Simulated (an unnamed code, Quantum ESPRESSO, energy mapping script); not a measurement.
# From total energies to J, by hand: CrTe in the rock-salt structure

A handful of total energies of CrTe in the rock-salt structure fix a spin model. One order is withheld as a test.

Method: PBE with U = 3.15 eV on Cr d, ortho-atomic projectors; plane waves, U on orthogonalised atomic orbitals unless named otherwise, collinear spin, no spin–orbit coupling, in Quantum ESPRESSO 7.5.

## 1. Set-up

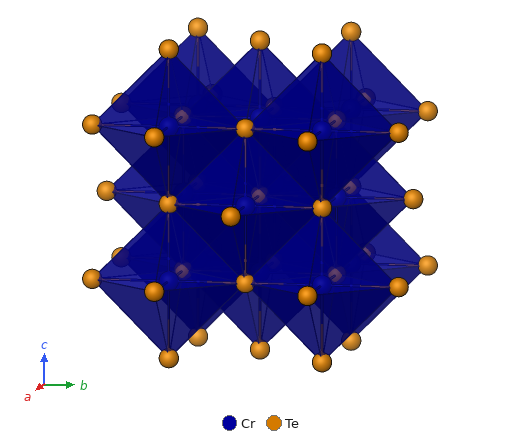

The starting structure, seen slightly off an axis (chromium blue, tellurium orange). This picture shows the conventional cell, with its axes. Some periodic images of atoms are drawn too.

This cell was built for the study (rocksalt prototype, lattice guessed from radii), not taken from an experiment; the compound need not form in this structure.

The cell was relaxed beforehand in the unnamed code under PBEsol with U = 3.68 eV on Cr d, ortho-atomic projectors, from parallel moments.

The potential files are GBRV's for PBE; pw.x takes the functional from them.

## 2. Two of the runs

The parallel order and one order with opposed moments, in one cell and on one mesh:

pw.in reads:

```
&control
  calculation = 'scf'
  prefix = 'pw'
  outdir = './tmp/'
  pseudo_dir = './pseudo/'
  verbosity = 'low'
/
&system
  ibrav = 0
  nat = 4
  ntyp = 2
  ecutwfc = 45
  ecutrho = 360
  nbnd = 35
  occupations = 'smearing'
  smearing = 'fd'
  degauss = 0.00367493
  nspin = 2
  starting_magnetization(1) = 0.2143
/
&electrons
  conv_thr = 1.0e-08
  electron_maxstep = 120
  mixing_beta = 0.3
  mixing_mode = 'plain'
/
ATOMIC_SPECIES
  Cr 51.9961 Cr.upf
  Te 127.6000 Te.upf
CELL_PARAMETERS angstrom
  0.00000000 -2.87601609 -2.87601609
  -2.87601609 0.00000000 -2.87601609
  2.87601609 2.87601609 -5.75203218
ATOMIC_POSITIONS crystal
  Cr 0.50000000 0.50000000 0.50000000
  Cr 0.00000000 0.00000000 0.00000000
  Te 0.75000000 0.75000000 0.75000000
  Te 0.25000000 0.25000000 0.25000000
K_POINTS automatic
  10 10 10 0 0 0
HUBBARD {ortho-atomic}
U Cr-3d 3.15
```

Run with:

```sh
$ OMP_NUM_THREADS=1 mpirun -n 8 pw.x -nk 8 -in pw.in > pw.out
```

Log:

```text
Program PWSCF v.7.5 starts
[...]
unit-cell volume          =     642.1412 (a.u.)^3
     number of atoms/cell      =            4
[...]
number of electrons       =        40.00
     number of Kohn-Sham states=           35
     kinetic-energy cutoff     =      45.0000  Ry
     charge density cutoff     =     360.0000  Ry
     scf convergence threshold =      1.0E-08
[...]
xc contribution           =     -74.44587970 Ry
     ewald contribution        =    -229.40018865 Ry
     Hubbard energy            =       0.14674132 Ry
     total magnetization       =     8.00 Bohr mag/cell
     absolute magnetization    =     9.23 Bohr mag/cell
     convergence has been achieved in  12 iterations
=------------------------------------------------------------------------------=
   JOB DONE.
=------------------------------------------------------------------------------=
[key lines of the parts left out:]
!    total energy              =    -403.81897573 Ry
the Fermi energy is     9.0238 ev
```

Run time: 63 s. Hardware: 8 MPI ranks of Arm Neoverse V2, shared host; peak memory 1.5 GiB.

Edit pw.in of step 2 so:

```diff
@@ -10,6 +10,6 @@
   nat = 4
-  ntyp = 2
+  ntyp = 3
   ecutwfc = 45
   ecutrho = 360
-  nbnd = 35
+  nbnd = 31
   occupations = 'smearing'
@@ -19,2 +19,3 @@
   starting_magnetization(1) = 0.2143
+  starting_magnetization(2) = -0.2143
 /
@@ -27,3 +28,4 @@
 ATOMIC_SPECIES
-  Cr 51.9961 Cr.upf
+  Cr1 51.9961 Cr.upf
+  Cr2 51.9961 Cr.upf
   Te 127.6000 Te.upf
@@ -34,4 +36,4 @@
 ATOMIC_POSITIONS crystal
-  Cr 0.50000000 0.50000000 0.50000000
-  Cr 0.00000000 0.00000000 0.00000000
+  Cr1 0.50000000 0.50000000 0.50000000
+  Cr2 0.00000000 0.00000000 0.00000000
   Te 0.75000000 0.75000000 0.75000000
@@ -41,2 +43,3 @@
 HUBBARD {ortho-atomic}
-U Cr-3d 3.15
+U Cr1-3d 3.15
+U Cr2-3d 3.15
```

Log:

```text
[banner, memory and clock lines left out]
Program PWSCF v.7.5 starts
[...]
unit-cell volume          =     642.1412 (a.u.)^3
     number of atoms/cell      =            4
[...]
number of electrons       =        40.00
     number of Kohn-Sham states=           31
     kinetic-energy cutoff     =      45.0000  Ry
     charge density cutoff     =     360.0000  Ry
[...]
The total energy is F=E-TS. E is the sum of the following terms:
     one-electron contribution =    -228.03129434 Ry
     hartree contribution      =     127.95614760 Ry
     xc contribution           =     -74.43536967 Ry
     ewald contribution        =    -229.40018865 Ry
     Hubbard energy            =       0.14587836 Ry
     total magnetization       =    -0.00 Bohr mag/cell
     absolute magnetization    =     8.86 Bohr mag/cell
     convergence has been achieved in  14 iterations
[key lines of the parts left out:]
!    total energy              =    -403.76768284 Ry
the Fermi energy is     9.2123 ev
```

Elapsed: 65 s, on 8 MPI ranks; peak memory 1.5 GiB.

At zero occupation width the energies are -5494.23067 and -5493.51976 eV for 2 Cr atoms, so ΔE = 1000 × (-5493.51976 − (-5494.23067)) / 2 = 355.46 meV a magnetic atom.

## 3. The orders used, and who is opposed

Each order is measured in this way from the parallel run of its own cell. n counts, for a mean magnetic atom, the neighbours of each shell whose moment is opposed.

| order | ΔE (meV) | n at 4.07 Å (of 12) | n at 5.75 Å (of 6) |
| --- | --- | --- | --- |
| compensated +− in cell A | 355.46 | 6 | 6 |
| compensated +− in cell B | 51.13 | 8 | 0 |
| uncompensated ++− in cell C | ? | 4 | 4 |

Wanted: the couplings, and ΔE of the order “uncompensated ++− in cell C”.

## 4. The equations

With E = −Σ J e·e over ordered pairs of unit vectors, an atom's energy is −Σ J (z − 2n), since each opposed neighbour turns +1 into −1. Against the parallel order, ΔE = 2 Σ n J:

- 12 J₁ + 12 J₂ = 355.46
- 16 J₁ = 51.13

Cramer's rule: the determinant of the left side is D = -192; with the column of each J replaced by the energies it is D₁ = -613.6 and D₂ = -5074. So J₁ = 3.20 meV and J₂ = 26.4 meV.

## 5. The order left out

ΔE = 8 × (3.20) + 8 × (26.4) = 236.97 meV.

## 6. Mean-field temperature

In the lowest order (parallel) a spin feels the field h = 2 J₀ m with J₀ = Σ J (z − 2n) = (3.20) × (12) + (26.4) × (6) = 196.9 meV. For classical unit spins m ≈ h/3k_BT near the transition, so k_BT = 2 J₀/3 and T = 2 × 196.9 / (3 × 0.08617) = 1523 K.

## 7. Results

| Item | Value |
| --- | --- |
| J₁, Cr–Cr at 4.07 Å | 3.20 meV |
| J₂, Cr–Cr at 5.75 Å | 26.4 meV |
| ΔE predicted for the withheld order | 237 meV |
| ΔE of the withheld run | 210 meV |
| mean-field temperature by hand | 1523 K |

What this shows: The hand solution predicts 236.97 meV and the withheld run gave 210.44 meV, a miss of 26.53 meV on a scale of 355 meV. Farther shells, terms beyond the Heisenberg form or the mesh can cause that. A least-squares fit to all 4 orders gives 3.30, 25.5 and -0.228 meV, with a third shell at 7.04 Å that the hand model leaves out. The least-squares couplings give 1450 K in mean field and 1109 K by Monte Carlo, which keeps the fluctuations. Every order is gapless on its mesh at this level, so a short model of fixed moments is a rougher picture than for an insulator. This set was picked because its moments stay put and its equations are well conditioned; many sets are less well behaved. Shells left out of the hand model add to these values wherever the orders used reverse them, so each J is partly a sum. A fit with one more shell, at 8.13 Å, gives 5.4, 26, -1.1 and -2.2 meV and 1317 K in mean field. The cell was built from a prototype and relaxed; a distortion that needs a larger cell, or another structure that the compound may prefer, is not captured.

[Logs and program files are shortened in this print: banners, set-up blocks, solver, clock and traceback lines can be left out without a mark of their own.]

[Logs are printed without paths, hosts, clocks, repeated set-up lines and the standing remarks that a program may print on its own settings, such as how far it seeks lower states.]

[Hosts, paths, dates, database ids (printed as entryN), source tags and the programs' standing remarks are cut or masked in the printed files.]

[Where a cell is said to come from a database of computed structures, the database is the Materials Project.]
